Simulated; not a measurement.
**SeS3: a trial structure relaxed**

Aim: relax SeS3 from this start, anti-K3N type (P6_3/mcm, No. 193), and see where it ends.

Method: DFT PBE, scalar-relativistic, plane waves, PAW.

## Step 1: Starting point

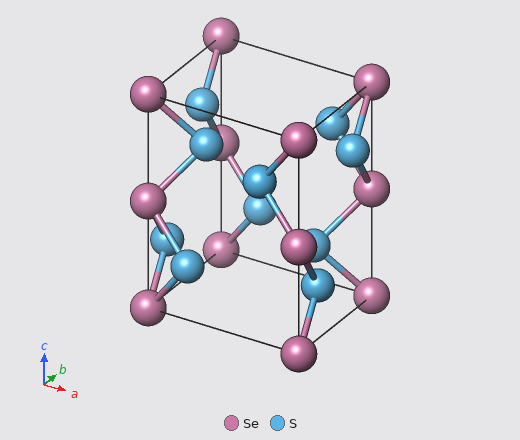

The starting structure, seen slightly off an axis (selenium pink, sulfur blue). Atoms on the faces are drawn again on the opposite ones.

Structure file:

```
Se S
1.0
     6.58279    0.00000    0.00000
    -3.29140    5.70087    0.00000
     0.00000    0.00000    6.40889
Se S
2 6
Direct
  0.00000 0.00000 0.00000
  0.00000 0.00000 0.50000
  0.26000 0.00000 0.25000
  0.26000 0.26000 0.75000
  0.00000 0.26000 0.25000
  0.74000 0.00000 0.75000
  0.74000 0.74000 0.25000
  0.00000 0.74000 0.75000
```

## Step 2: Probe: one point at the start

Input file input.yaml:

```yaml
crystal:
  lattice:
    - [6.582792095, 0.0, 0.0]
    - [-3.2913960476, 5.7008651821, 0.0]
    - [0.0, 0.0, 6.4088928903]
  atoms:
    - { symbol: Se, position: [0.0, 0.0, 0.0] }
    - { symbol: Se, position: [0.0, 0.0, 0.5] }
    - { symbol: S, position: [0.26, 0.0, 0.25] }
    - { symbol: S, position: [0.26, 0.26, 0.75] }
    - { symbol: S, position: [0.0, 0.26, 0.25] }
    - { symbol: S, position: [0.74, 0.0, 0.75] }
    - { symbol: S, position: [0.74, 0.74, 0.25] }
    - { symbol: S, position: [0.0, 0.74, 0.75] }
basis:
  ecutwfc: 420
kpoints:
  mp_grid: { grid: [3, 3, 4] }
hamiltonian:
  xc: pbe
scf:
  occupations: { method: gaussian, width: 0.1 }
  lower_state_search: "off"
output:
  forces: true
  stress: true
  eigenvalues: true
```

The run is started by

```
$ dft run input.yaml --threads 1 --pin off --max-ram 2560MiB --backend cpu --events-out ev --progress --plain --runs-dir out
```

Output, shortened:

```text
Warning: RAYON_NUM_THREADS=1 ignored (pool sized by the plan → 1); use --threads N
[...]
Pseudopotentials: kind: paw
Pseudopotential: Se, paw, valence charge 16, recommended cutoff 420 eV (normal), Se.paw
Pseudopotential: S, paw, valence charge 6, recommended cutoff 420 eV (normal), S.paw
Functional definition: PBE
[...]
Crystal: 8 atoms, lattice volume = 240.510 Å³
Basis set: ecut = 420 eV, 4617 PW (Γ), exchange–correlation on 90×90×90 points (8 copies of the dense FFT grid, shifted against one another)
Bands: 42, of which v1, the nominal top of the filled ones, is band 34 counted from 1 (33 counted from 0)
Symmetry: 24 space group operations
Space group: P63/mcm (ITA 193), of the structure as read, at distance tolerance 6.2e-5 Å
[...]
Entropy (-TS):   -0.068754 eV (-8.594 meV/atom)
Fermi energy:    2.431798 eV
[...]
--- Forces (eV/Å), atoms counted from 1 ---
  atom   1  Se     0.00000000    -0.00000000     0.00000000
  atom   2  Se     0.00000000     0.00000000     0.00000000
  atom   3  S      2.05621288     0.00000000     0.00000000
  atom   4  S      1.02810644     1.78073259     0.00000000
  atom   5  S     -1.02810644     1.78073259     0.00000000
  atom   6  S     -2.05621288    -0.00000000     0.00000000
  atom   7  S     -1.02810644    -1.78073259     0.00000000
  atom   8  S      1.02810644    -1.78073259     0.00000000
[...]
--- Stress (GPa, compression-positive) ---
        6.835890       0.000000       0.000000
       -0.000000       6.835890       0.000000
        0.000000       0.000000      -0.897238
  P = ⅓ Tr σ = 4.2582 GPa (42.582 kbar)
--- Band table (eV; the first three rows and the last of 9) ---
[...]
```

Run time: 8 s. Hardware: 1 thread of Intel Xeon Platinum 8259CL at 2.50GHz (Skylake/Cascade Lake), shared host; peak memory 0.52 GiB.

The probe gives pressure 4.3 GPa, largest force 2.06 eV/Å, gap on this mesh none (metal). With stress or forces this large, a rough relaxation on a coarse mesh goes ahead of the careful one.

(Part 1 of 4 ends here.)
